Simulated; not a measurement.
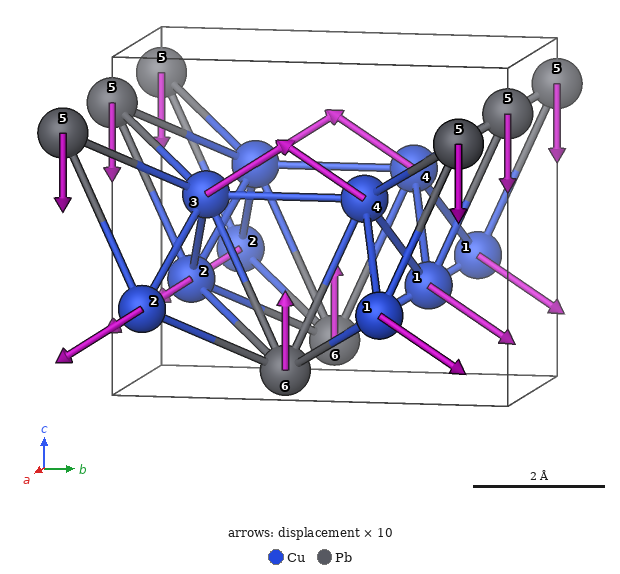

This is a relaxation of crystalline Cu$_{2}$Pb (a generated structure, set up in Pmmn). The starting structure is drawn; purple arrows show the displacements (the part carried along by the change of the cell is left out), 10 times their true length.

Style: ball-and-stick. Shown: the cell of the calculation, repeated 2 × 1 × 1 with one cell outlined, slightly off an axis.

These are results of DFT PBE, scalar-relativistic, plane waves, PAW, not measurements. Settings: plane-wave cutoff 420 eV; k-point mesh 10 × 6 × 8; occupations gaussian; smearing width 0.1 eV; no spin polarisation; cell and atoms relaxed; force threshold 0.01 eV/Å; at most 80 steps.

### What did the optimiser do to the structure, and how much energy did it gain?

After 17 accepted moves (21 points after the start) the energy has fallen by 68.7 meV per cell of the calculation. Largest force component: 0.085 eV/Å at the start, 0.00039 eV/Å at the end. The pressure goes from −0.03 to −0.01 GPa. The line search rejected the trial steps at points 11, 12 of the run, counted from 0. The SCF was repeated twice at an unchanged geometry on a basis and grid sized afresh for the cell, which shifted the energy by 5.8 meV per cell of the calculation at most. The largest moves relative to the cell, 0.16 Å, are those of Cu1, Cu2, Cu3 and Cu4. Cu4 goes along [0 −1 1]. Largest moves by element: Cu 0.16 Å, Pb 0.12 Å. The drawn cell changes as follows: a 3.613 → 3.275 Å (−9.4 %), b 6.204 → 7.056 Å (+13.7 %), c 5.232 → 4.932 Å (−5.7 %); the volume changes by −2.8 %. Among the contacts that change: Cu1–Pb5 2.961 → 2.804 Å, Cu1–Pb6 2.830 → 2.913 Å, Cu1–Pb5 (another image) 2.831 → 2.748 Å, Cu1–Cu2 2.483 → 2.549 Å. The space group stays Pmmn (No. 59). The run took 18 min on 1 thread of Intel(R) Xeon(R) Platinum 8375C CPU @ 2.90GHz (Ice Lake) (shared host), peak memory 0.91 GiB.
